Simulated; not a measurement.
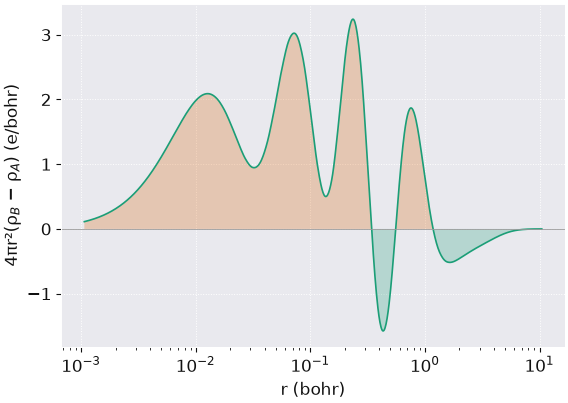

Two nuclei with the same 47 electrons, [Kr] 4d10 5s1, were computed: Ag; Cd⁺. Theory: Dirac Kohn-Sham, LDA (Slater exchange, Perdew-Wang correlation), spin-unpolarised, spherical densities, finite nucleus (computed with the in-house radial solver).

The plot shows the radial density of run B less that of run A; on the logarithmic r axis, areas aren't charges.

Question: Assign A and B and describe the change of the density.

Answer: A is Ag; B is Cd⁺. B holds 1.3 electrons more than A where the difference is positive (most at r = 0.24 bohr) and 1.3 electrons fewer where it is negative (most at r = 0.43 bohr), with no net change. The larger nuclear charge draws every shell in.

Of two timed runs behind this, the shorter needed 0.12 s of wall time and the longer 0.13 s, on one thread (processor not recorded).
